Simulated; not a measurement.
## Molecular dynamics of BNH3OF (part 1 of 2)

The run: molecular dynamics of BNH3OF. Method and program: RKS BHLYP-D4/STO-3G.

It belongs to a series of runs on one base structure; here: dynamics from the start. Figures and captions count atoms from 1; the log counts them from 0 in places.

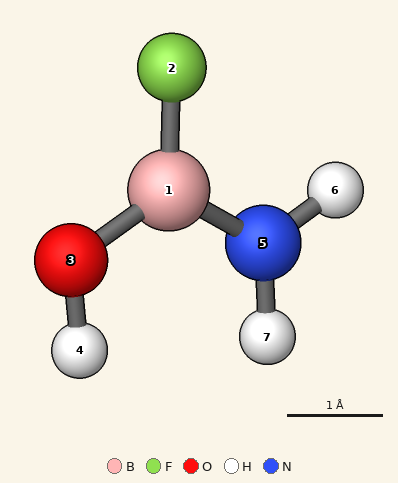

Figure 1. The input geometry (ball-and-stick view, seen at a tilt; atoms are numbered from 1 in the order of the input). Bond lengths as drawn: B–F 1.32 Å, B–N 1.42 Å, B–O 1.38 Å, H–N 1.02 Å and H–O 1.00 Å.

## Input
```yaml
crystal:
  periodic: [false, false, false]
  atoms:
    - { symbol: B, position_ang: [-0.032561, -0.175438, 0.099604] }
    - { symbol: F, position_ang: [-0.169631, -0.238287, 1.413582] }
    - { symbol: O, position_ang: [1.252306, -0.201051, -0.395723] }
    - { symbol: H, position_ang: [1.218214, -0.147926, -1.392303] }
    - { symbol: "N", position_ang: [-1.180025, -0.086614, -0.726277] }
    - { symbol: H, position_ang: [-2.132494, -0.068298, -0.349719] }
    - { symbol: H, position_ang: [-1.158709, -0.034285, -1.749065] }
basis:
  gaussian: { orbitals: STO-3G }
hamiltonian:
  xc: { name: BHLYP }
  dispersion: d4
md:
  timestep: 0.5
  n_steps: 100
  ensemble: nvt_nose_hoover
  temperature: 300.0
  initial_velocities: maxwell_boltzmann
  seed: 476933
  nose_hoover: { tau: 50.0, chain_length: 5 }
```

Launch command:
```bash
dft run input.yaml --threads 1 --pin off --max-ram 2048MiB --backend cpu --events-out ev --progress --plain --runs-dir out
```

## The program's output
```
Engine: dft, aarch64-unknown-linux-gnu
Functional definition: BHLYP
  parameter a = 0.5
  exchange = (1 - a)*b88_x + a*exact_x
  correlation = lyp_c
347 factors; integrals over basis functions are off by at most 2.0e-5 eV
mean field evaluation 1: about -6882.0572 eV, gradient 2.4e1 eV
mean field evaluation 2: about -6883.3223 eV, gradient 1.4e1 eV
mean field evaluation 4: about -6883.8548 eV, gradient 5.6e-1 eV
mean field evaluation 8: about -6883.8733 eV, gradient 1.5e-2 eV
mean field -6883.87332948 eV, -252.9776788014 hartree, gradient 3.4e-5 eV, S^2 0.000000; 0 other end points of the search recorded, 0 dependent functions left out
the calculation of the forces begins
reference -6883.87343092 eV, -252.9776825293 hartree; 16, 16 occupied and 7, 7 virtual orbitals, 347 factors
md step     0: t =     0.00 fs  T =   300.0 K  F+E_penalty+E_count = -6883.96502869 eV  E_kin = 0.193890 eV  conserved = -6883.77113869 eV  (20 SCF iters)
these checks for a lower state are left out or cut short: starts, cluster_reference, orbital_swaps, neighbouring_geometries, increment
347 factors; integrals over basis functions are off by at most 2.1e-5 eV
mean field evaluation 16: about -6883.8657 eV, gradient 1.6e-1 eV
mean field -6883.86575700 eV, -252.9774005179 hartree, gradient 2.0e-5 eV, S^2 0.000000; 0 other end points of the search recorded, 0 dependent functions left out
the calculation of the forces begins
reference -6883.86585829 eV, -252.9774042403 hartree; 16, 16 occupied and 7, 7 virtual orbitals, 347 factors
md step     1: t =     0.50 fs  T =   288.7 K  F+E_penalty+E_count = -6883.95747103 eV  E_kin = 0.186557 eV  conserved = -6883.77091377 eV  (26 SCF iters, 3 dispersion substeps)
[... from here on the SCF iterations and repeated set-up lines of each step are left out, up to the last step ...]
md step     2: t =     1.00 fs  T =   259.0 K  F+E_penalty+E_count = -6883.93780259 eV  E_kin = 0.167370 eV  conserved = -6883.77043463 eV  (26 SCF iters, 3 dispersion substeps)
md step     3: t =     1.50 fs  T =   221.9 K  F+E_penalty+E_count = -6883.91332484 eV  E_kin = 0.143394 eV  conserved = -6883.76993882 eV  (26 SCF iters, 3 dispersion substeps)
md step     4: t =     2.00 fs  T =   188.8 K  F+E_penalty+E_count = -6883.89167462 eV  E_kin = 0.122048 eV  conserved = -6883.76964573 eV  (26 SCF iters, 3 dispersion substeps)
md step     5: t =     2.50 fs  T =   166.8 K  F+E_penalty+E_count = -6883.87740773 eV  E_kin = 0.107790 eV  conserved = -6883.76965623 eV  (25 SCF iters, 3 dispersion substeps)
md step     6: t =     3.00 fs  T =   155.6 K  F+E_penalty+E_count = -6883.87040699 eV  E_kin = 0.100555 eV  conserved = -6883.76991618 eV  (26 SCF iters, 3 dispersion substeps)
md step     7: t =     3.50 fs  T =   149.4 K  F+E_penalty+E_count = -6883.86670157 eV  E_kin = 0.096545 eV  conserved = -6883.77025463 eV  (25 SCF iters, 3 dispersion substeps)
md step     8: t =     4.00 fs  T =   140.5 K  F+E_penalty+E_count = -6883.86112001 eV  E_kin = 0.090792 eV  conserved = -6883.77046858 eV  (25 SCF iters, 3 dispersion substeps)
md step     9: t =     4.50 fs  T =   124.2 K  F+E_penalty+E_count = -6883.85046659 eV  E_kin = 0.080243 eV  conserved = -6883.77041095 eV  (26 SCF iters, 3 dispersion substeps)
md step    10: t =     5.00 fs  T =   102.1 K  F+E_penalty+E_count = -6883.83578797 eV  E_kin = 0.065957 eV  conserved = -6883.77006793 eV  (26 SCF iters, 3 dispersion substeps)
md step    11: t =     5.50 fs  T =    82.3 K  F+E_penalty+E_count = -6883.82250451 eV  E_kin = 0.053188 eV  conserved = -6883.76960056 eV  (26 SCF iters, 3 dispersion substeps)
md step    12: t =     6.00 fs  T =    75.6 K  F+E_penalty+E_count = -6883.81784339 eV  E_kin = 0.048885 eV  conserved = -6883.76929118 eV  (26 SCF iters, 3 dispersion substeps)
md step    13: t =     6.50 fs  T =    89.0 K  F+E_penalty+E_count = -6883.82651469 eV  E_kin = 0.057538 eV  conserved = -6883.76936801 eV  (26 SCF iters, 3 dispersion substeps)
md step    14: t =     7.00 fs  T =   120.6 K  F+E_penalty+E_count = -6883.84729491 eV  E_kin = 0.077947 eV  conserved = -6883.76982365 eV  (26 SCF iters, 3 dispersion substeps)
md step    15: t =     7.50 fs  T =   159.9 K  F+E_penalty+E_count = -6883.87315595 eV  E_kin = 0.103348 eV  conserved = -6883.77040764 eV  (22 SCF iters, 3 dispersion substeps)
md step    16: t =     8.00 fs  T =   193.4 K  F+E_penalty+E_count = -6883.89503392 eV  E_kin = 0.124991 eV  conserved = -6883.77080943 eV  (26 SCF iters, 3 dispersion substeps)
md step    17: t =     8.50 fs  T =   211.5 K  F+E_penalty+E_count = -6883.90656793 eV  E_kin = 0.136678 eV  conserved = -6883.77085703 eV  (26 SCF iters, 3 dispersion substeps)
md step    18: t =     9.00 fs  T =   212.6 K  F+E_penalty+E_count = -6883.90681751 eV  E_kin = 0.137416 eV  conserved = -6883.77058719 eV  (25 SCF iters, 3 dispersion substeps)
md step    19: t =     9.50 fs  T =   202.7 K  F+E_penalty+E_count = -6883.89979619 eV  E_kin = 0.131016 eV  conserved = -6883.77018790 eV  (25 SCF iters, 3 dispersion substeps)
md step    20: t =    10.00 fs  T =   190.8 K  F+E_penalty+E_count = -6883.89160536 eV  E_kin = 0.123346 eV  conserved = -6883.76988664 eV  (26 SCF iters, 3 dispersion substeps)
md step    21: t =    10.50 fs  T =   184.0 K  F+E_penalty+E_count = -6883.88690134 eV  E_kin = 0.118909 eV  conserved = -6883.76983803 eV  (26 SCF iters, 3 dispersion substeps)
md step    22: t =    11.00 fs  T =   183.3 K  F+E_penalty+E_count = -6883.88646588 eV  E_kin = 0.118479 eV  conserved = -6883.77005563 eV  (25 SCF iters, 3 dispersion substeps)
md step    23: t =    11.50 fs  T =   183.9 K  F+E_penalty+E_count = -6883.88697060 eV  E_kin = 0.118859 eV  conserved = -6883.77041314 eV  (26 SCF iters, 3 dispersion substeps)
md step    24: t =    12.00 fs  T =   177.6 K  F+E_penalty+E_count = -6883.88292635 eV  E_kin = 0.114757 eV  conserved = -6883.77070982 eV  (26 SCF iters, 3 dispersion substeps)
md step    25: t =    12.50 fs  T =   157.6 K  F+E_penalty+E_count = -6883.86982338 eV  E_kin = 0.101836 eV  conserved = -6883.77075902 eV  (26 SCF iters, 3 dispersion substeps)
md step    26: t =    13.00 fs  T =   123.1 K  F+E_penalty+E_count = -6883.84704616 eV  E_kin = 0.079546 eV  conserved = -6883.77047421 eV  (26 SCF iters, 3 dispersion substeps)
md step    27: t =    13.50 fs  T =    81.0 K  F+E_penalty+E_count = -6883.81916690 eV  E_kin = 0.052359 eV  conserved = -6883.76993705 eV  (26 SCF iters, 3 dispersion substeps)
md step    28: t =    14.00 fs  T =    44.0 K  F+E_penalty+E_count = -6883.79458918 eV  E_kin = 0.028420 eV  conserved = -6883.76940000 eV  (26 SCF iters, 3 dispersion substeps)
md step    29: t =    14.50 fs  T =    24.4 K  F+E_penalty+E_count = -6883.78161972 eV  E_kin = 0.015747 eV  conserved = -6883.76916203 eV  (19 SCF iters, 3 dispersion substeps)
md step    30: t =    15.00 fs  T =    27.7 K  F+E_penalty+E_count = -6883.78393725 eV  E_kin = 0.017916 eV  conserved = -6883.76935882 eV  (19 SCF iters, 3 dispersion substeps)
md step    31: t =    15.50 fs  T =    49.7 K  F+E_penalty+E_count = -6883.79855901 eV  E_kin = 0.032123 eV  conserved = -6883.76985080 eV  (21 SCF iters, 3 dispersion substeps)
md step    32: t =    16.00 fs  T =    79.1 K  F+E_penalty+E_count = -6883.81791729 eV  E_kin = 0.051135 eV  conserved = -6883.77033224 eV  (26 SCF iters, 3 dispersion substeps)
md step    33: t =    16.50 fs  T =   104.7 K  F+E_penalty+E_count = -6883.83447223 eV  E_kin = 0.067673 eV  conserved = -6883.77055198 eV  (21 SCF iters, 3 dispersion substeps)
md step    34: t =    17.00 fs  T =   121.0 K  F+E_penalty+E_count = -6883.84461170 eV  E_kin = 0.078173 eV  conserved = -6883.77044884 eV  (25 SCF iters, 3 dispersion substeps)
md step    35: t =    17.50 fs  T =   129.8 K  F+E_penalty+E_count = -6883.84970828 eV  E_kin = 0.083874 eV  conserved = -6883.77014265 eV  (25 SCF iters, 3 dispersion substeps)
md step    36: t =    18.00 fs  T =   137.9 K  F+E_penalty+E_count = -6883.85434617 eV  E_kin = 0.089140 eV  conserved = -6883.76984238 eV  (26 SCF iters, 3 dispersion substeps)
md step    37: t =    18.50 fs  T =   152.2 K  F+E_penalty+E_count = -6883.86308955 eV  E_kin = 0.098355 eV  conserved = -6883.76973821 eV  (26 SCF iters, 3 dispersion substeps)
md step    38: t =    19.00 fs  T =   174.9 K  F+E_penalty+E_count = -6883.87750183 eV  E_kin = 0.113018 eV  conserved = -6883.76991379 eV  (26 SCF iters, 3 dispersion substeps)
md step    39: t =    19.50 fs  T =   201.8 K  F+E_penalty+E_count = -6883.89481976 eV  E_kin = 0.130444 eV  conserved = -6883.77030711 eV  (26 SCF iters, 3 dispersion substeps)
md step    40: t =    20.00 fs  T =   223.8 K  F+E_penalty+E_count = -6883.90889727 eV  E_kin = 0.144667 eV  conserved = -6883.77074050 eV  (26 SCF iters, 3 dispersion substeps)
md step    41: t =    20.50 fs  T =   230.7 K  F+E_penalty+E_count = -6883.91298246 eV  E_kin = 0.149121 eV  conserved = -6883.77099815 eV  (27 SCF iters, 3 dispersion substeps)
md step    42: t =    21.00 fs  T =   216.5 K  F+E_penalty+E_count = -6883.90309801 eV  E_kin = 0.139939 eV  conserved = -6883.77092187 eV  (26 SCF iters, 3 dispersion substeps)
md step    43: t =    21.50 fs  T =   183.1 K  F+E_penalty+E_count = -6883.88049158 eV  E_kin = 0.118325 eV  conserved = -6883.77049802 eV  (26 SCF iters, 3 dispersion substeps)
md step    44: t =    22.00 fs  T =   140.3 K  F+E_penalty+E_count = -6883.85177657 eV  E_kin = 0.090675 eV  conserved = -6883.76990382 eV  (26 SCF iters, 3 dispersion substeps)
md step    45: t =    22.50 fs  T =   101.9 K  F+E_penalty+E_count = -6883.82613602 eV  E_kin = 0.065854 eV  conserved = -6883.76944477 eV  (26 SCF iters, 3 dispersion substeps)
md step    46: t =    23.00 fs  T =    78.5 K  F+E_penalty+E_count = -6883.81064932 eV  E_kin = 0.050725 eV  conserved = -6883.76936505 eV  (20 SCF iters, 3 dispersion substeps)
md step    47: t =    23.50 fs  T =    72.1 K  F+E_penalty+E_count = -6883.80661009 eV  E_kin = 0.046630 eV  conserved = -6883.76966115 eV  (19 SCF iters, 3 dispersion substeps)
md step    48: t =    24.00 fs  T =    76.4 K  F+E_penalty+E_count = -6883.80955021 eV  E_kin = 0.049390 eV  conserved = -6883.77008598 eV  (25 SCF iters, 3 dispersion substeps)
md step    49: t =    24.50 fs  T =    81.6 K  F+E_penalty+E_count = -6883.81291943 eV  E_kin = 0.052770 eV  conserved = -6883.77034458 eV  (26 SCF iters, 3 dispersion substeps)
md step    50: t =    25.00 fs  T =    81.7 K  F+E_penalty+E_count = -6883.81258506 eV  E_kin = 0.052778 eV  conserved = -6883.77028894 eV  (21 SCF iters, 3 dispersion substeps)
md step    51: t =    25.50 fs  T =    77.4 K  F+E_penalty+E_count = -6883.80920573 eV  E_kin = 0.050003 eV  conserved = -6883.76997286 eV  (26 SCF iters, 3 dispersion substeps)
md step    52: t =    26.00 fs  T =    75.8 K  F+E_penalty+E_count = -6883.80751427 eV  E_kin = 0.048983 eV  conserved = -6883.76958726 eV  (26 SCF iters, 3 dispersion substeps)
md step    53: t =    26.50 fs  T =    85.7 K  F+E_penalty+E_count = -6883.81340292 eV  E_kin = 0.055416 eV  conserved = -6883.76935279 eV  (25 SCF iters, 3 dispersion substeps)
md step    54: t =    27.00 fs  T =   112.7 K  F+E_penalty+E_count = -6883.83047898 eV  E_kin = 0.072820 eV  conserved = -6883.76941698 eV  (26 SCF iters, 3 dispersion substeps)
md step    55: t =    27.50 fs  T =   155.1 K  F+E_penalty+E_count = -6883.85773493 eV  E_kin = 0.100248 eV  conserved = -6883.76978635 eV  (26 SCF iters, 3 dispersion substeps)
md step    56: t =    28.00 fs  T =   204.4 K  F+E_penalty+E_count = -6883.88941292 eV  E_kin = 0.132131 eV  conserved = -6883.77032221 eV  (26 SCF iters, 3 dispersion substeps)
md step    57: t =    28.50 fs  T =   248.1 K  F+E_penalty+E_count = -6883.91714532 eV  E_kin = 0.160328 eV  conserved = -6883.77080231 eV  (26 SCF iters, 3 dispersion substeps)
md step    58: t =    29.00 fs  T =   274.6 K  F+E_penalty+E_count = -6883.93343181 eV  E_kin = 0.177504 eV  conserved = -6883.77101423 eV  (26 SCF iters, 3 dispersion substeps)
md step    59: t =    29.50 fs  T =   279.1 K  F+E_penalty+E_count = -6883.93495637 eV  E_kin = 0.180364 eV  conserved = -6883.77085270 eV  (26 SCF iters, 3 dispersion substeps)
md step    60: t =    30.00 fs  T =   264.9 K  F+E_penalty+E_count = -6883.92419126 eV  E_kin = 0.171218 eV  conserved = -6883.77039385 eV  (26 SCF iters, 3 dispersion substeps)
md step    61: t =    30.50 fs  T =   242.6 K  F+E_penalty+E_count = -6883.90815667 eV  E_kin = 0.156772 eV  conserved = -6883.76989550 eV  (26 SCF iters, 3 dispersion substeps)
md step    62: t =    31.00 fs  T =   223.3 K  F+E_penalty+E_count = -6883.89444625 eV  E_kin = 0.144307 eV  conserved = -6883.76965970 eV  (26 SCF iters, 3 dispersion substeps)
md step    63: t =    31.50 fs  T =   212.5 K  F+E_penalty+E_count = -6883.88666958 eV  E_kin = 0.137335 eV  conserved = -6883.76980986 eV  (25 SCF iters, 3 dispersion substeps)
md step    64: t =    32.00 fs  T =   207.0 K  F+E_penalty+E_count = -6883.88259169 eV  E_kin = 0.133812 eV  conserved = -6883.77018469 eV  (26 SCF iters, 3 dispersion substeps)
md step    65: t =    32.50 fs  T =   198.6 K  F+E_penalty+E_count = -6883.87649641 eV  E_kin = 0.128339 eV  conserved = -6883.77047334 eV  (26 SCF iters, 3 dispersion substeps)
md step    66: t =    33.00 fs  T =   180.4 K  F+E_penalty+E_count = -6883.86384620 eV  E_kin = 0.116571 eV  conserved = -6883.77045300 eV  (26 SCF iters, 3 dispersion substeps)
md step    67: t =    33.50 fs  T =   152.5 K  F+E_penalty+E_count = -6883.84474997 eV  E_kin = 0.098581 eV  conserved = -6883.77011393 eV  (22 SCF iters, 3 dispersion substeps)
md step    68: t =    34.00 fs  T =   122.6 K  F+E_penalty+E_count = -6883.82425578 eV  E_kin = 0.079223 eV  conserved = -6883.76962328 eV  (26 SCF iters, 3 dispersion substeps)
md step    69: t =    34.50 fs  T =   101.8 K  F+E_penalty+E_count = -6883.80986137 eV  E_kin = 0.065773 eV  conserved = -6883.76921486 eV  (26 SCF iters, 3 dispersion substeps)
md step    70: t =    35.00 fs  T =    99.7 K  F+E_penalty+E_count = -6883.80788883 eV  E_kin = 0.064428 eV  conserved = -6883.76907956 eV  (25 SCF iters, 3 dispersion substeps)
md step    71: t =    35.50 fs  T =   119.7 K  F+E_penalty+E_count = -6883.82046529 eV  E_kin = 0.077343 eV  conserved = -6883.76928746 eV  (25 SCF iters, 3 dispersion substeps)
md step    72: t =    36.00 fs  T =   157.0 K  F+E_penalty+E_count = -6883.84438149 eV  E_kin = 0.101490 eV  conserved = -6883.76975868 eV  (26 SCF iters, 3 dispersion substeps)
md step    73: t =    36.50 fs  T =   200.8 K  F+E_penalty+E_count = -6883.87230196 eV  E_kin = 0.129793 eV  conserved = -6883.77029675 eV  (26 SCF iters, 3 dispersion substeps)
md step    74: t =    37.00 fs  T =   238.4 K  F+E_penalty+E_count = -6883.89581999 eV  E_kin = 0.154080 eV  conserved = -6883.77067021 eV  (26 SCF iters, 3 dispersion substeps)
md step    75: t =    37.50 fs  T =   260.9 K  F+E_penalty+E_count = -6883.90907354 eV  E_kin = 0.168599 eV  conserved = -6883.77071260 eV  (26 SCF iters, 3 dispersion substeps)
md step    76: t =    38.00 fs  T =   267.0 K  F+E_penalty+E_count = -6883.91132118 eV  E_kin = 0.172536 eV  conserved = -6883.77041429 eV  (26 SCF iters, 3 dispersion substeps)
md step    77: t =    38.50 fs  T =   263.2 K  F+E_penalty+E_count = -6883.90703901 eV  E_kin = 0.170108 eV  conserved = -6883.76996439 eV  (26 SCF iters, 3 dispersion substeps)
md step    78: t =    39.00 fs  T =   259.5 K  F+E_penalty+E_count = -6883.90297352 eV  E_kin = 0.167727 eV  conserved = -6883.76967199 eV  (25 SCF iters, 3 dispersion substeps)
md step    79: t =    39.50 fs  T =   262.3 K  F+E_penalty+E_count = -6883.90345371 eV  E_kin = 0.169520 eV  conserved = -6883.76975521 eV  (26 SCF iters, 3 dispersion substeps)
md step    80: t =    40.00 fs  T =   269.6 K  F+E_penalty+E_count = -6883.90712316 eV  E_kin = 0.174217 eV  conserved = -6883.77015643 eV  (26 SCF iters, 3 dispersion substeps)
md step    81: t =    40.50 fs  T =   272.2 K  F+E_penalty+E_count = -6883.90776782 eV  E_kin = 0.175898 eV  conserved = -6883.77058188 eV  (26 SCF iters, 3 dispersion substeps)
md step    82: t =    41.00 fs  T =   260.1 K  F+E_penalty+E_count = -6883.89867716 eV  E_kin = 0.168096 eV  conserved = -6883.77073564 eV  (26 SCF iters, 3 dispersion substeps)
md step    83: t =    41.50 fs  T =   229.2 K  F+E_penalty+E_count = -6883.87717651 eV  E_kin = 0.148151 eV  conserved = -6883.77051179 eV  (26 SCF iters, 3 dispersion substeps)
md step    84: t =    42.00 fs  T =   184.1 K  F+E_penalty+E_count = -6883.84639923 eV  E_kin = 0.119002 eV  conserved = -6883.77001598 eV  (26 SCF iters, 3 dispersion substeps)
md step    85: t =    42.50 fs  T =   135.9 K  F+E_penalty+E_count = -6883.81380324 eV  E_kin = 0.087837 eV  conserved = -6883.76947033 eV  (21 SCF iters, 3 dispersion substeps)
md step    86: t =    43.00 fs  T =    97.2 K  F+E_penalty+E_count = -6883.78777169 eV  E_kin = 0.062830 eV  conserved = -6883.76909984 eV  (25 SCF iters, 3 dispersion substeps)
md step    87: t =    43.50 fs  T =    76.9 K  F+E_penalty+E_count = -6883.77407680 eV  E_kin = 0.049689 eV  conserved = -6883.76904217 eV  (26 SCF iters, 3 dispersion substeps)
md step    88: t =    44.00 fs  T =    76.6 K  F+E_penalty+E_count = -6883.77367858 eV  E_kin = 0.049482 eV  conserved = -6883.76929542 eV  (26 SCF iters, 3 dispersion substeps)
md step    89: t =    44.50 fs  T =    90.6 K  F+E_penalty+E_count = -6883.78271026 eV  E_kin = 0.058581 eV  conserved = -6883.76972078 eV  (27 SCF iters, 3 dispersion substeps)
md step    90: t =    45.00 fs  T =   109.4 K  F+E_penalty+E_count = -6883.79462289 eV  E_kin = 0.070711 eV  conserved = -6883.77010248 eV  (27 SCF iters, 3 dispersion substeps)
md step    91: t =    45.50 fs  T =   124.1 K  F+E_penalty+E_count = -6883.80355336 eV  E_kin = 0.080211 eV  conserved = -6883.77024150 eV  (25 SCF iters, 3 dispersion substeps)
md step    92: t =    46.00 fs  T =   131.6 K  F+E_penalty+E_count = -6883.80742387 eV  E_kin = 0.085054 eV  conserved = -6883.77005340 eV  (26 SCF iters, 3 dispersion substeps)
md step    93: t =    46.50 fs  T =   136.3 K  F+E_penalty+E_count = -6883.80920558 eV  E_kin = 0.088079 eV  conserved = -6883.76964139 eV  (26 SCF iters, 3 dispersion substeps)
md step    94: t =    47.00 fs  T =   147.6 K  F+E_penalty+E_count = -6883.81524360 eV  E_kin = 0.095362 eV  conserved = -6883.76928629 eV  (26 SCF iters, 3 dispersion substeps)
md step    95: t =    47.50 fs  T =   173.4 K  F+E_penalty+E_count = -6883.83091901 eV  E_kin = 0.112051 eV  conserved = -6883.76928898 eV  (26 SCF iters, 3 dispersion substeps)
md step    96: t =    48.00 fs  T =   213.6 K  F+E_penalty+E_count = -6883.85610959 eV  E_kin = 0.138033 eV  conserved = -6883.76972998 eV  (26 SCF iters, 3 dispersion substeps)
md step    97: t =    48.50 fs  T =   258.0 K  F+E_penalty+E_count = -6883.88398133 eV  E_kin = 0.166769 eV  conserved = -6883.77037455 eV  (25 SCF iters, 3 dispersion substeps)
md step    98: t =    49.00 fs  T =   291.7 K  F+E_penalty+E_count = -6883.90446734 eV  E_kin = 0.188540 eV  conserved = -6883.77084948 eV  (27 SCF iters, 3 dispersion substeps)
md step    99: t =    49.50 fs  T =   303.0 K  F+E_penalty+E_count = -6883.90990128 eV  E_kin = 0.195810 eV  conserved = -6883.77091481 eV  (26 SCF iters, 3 dispersion substeps)
these checks for a lower state are left out or cut short: starts, cluster_reference, orbital_swaps, neighbouring_geometries, increment
347 factors; integrals over basis functions are off by at most 2.1e-5 eV
mean field -6883.80722851 eV, -252.9752496358 hartree, gradient 2.1e-5 eV, S^2 0.000000; 0 other end points of the search recorded, 0 dependent functions left out
the calculation of the forces begins
reference -6883.80732994 eV, -252.9752533630 hartree; 16, 16 occupied and 7, 7 virtual orbitals, 347 factors
347 factors; integrals over basis functions are off by at most 2.1e-5 eV
mean field -6883.80722851 eV, -252.9752496358 hartree, gradient 2.1e-5 eV, S^2 0.000000; 1 other end points of the search recorded, 0 dependent functions left out
the calculation of the forces begins
reference -6883.80732994 eV, -252.9752533630 hartree; 16, 16 occupied and 7, 7 virtual orbitals, 347 factors
md step   100: t =    50.00 fs  T =   289.3 K  F+E_penalty+E_count = -6883.89881360 eV  E_kin = 0.186943 eV  conserved = -6883.77058308 eV  (22 SCF iters, 3 dispersion substeps)
```

Cost: the BHLYP-D4/STO-3G dynamics run behind this (7 atoms in its input) took 96 s on one thread of Arm Neoverse V1, with a peak memory of 0.078 GiB. The host was shared, so the time is rough. The program was a development build.
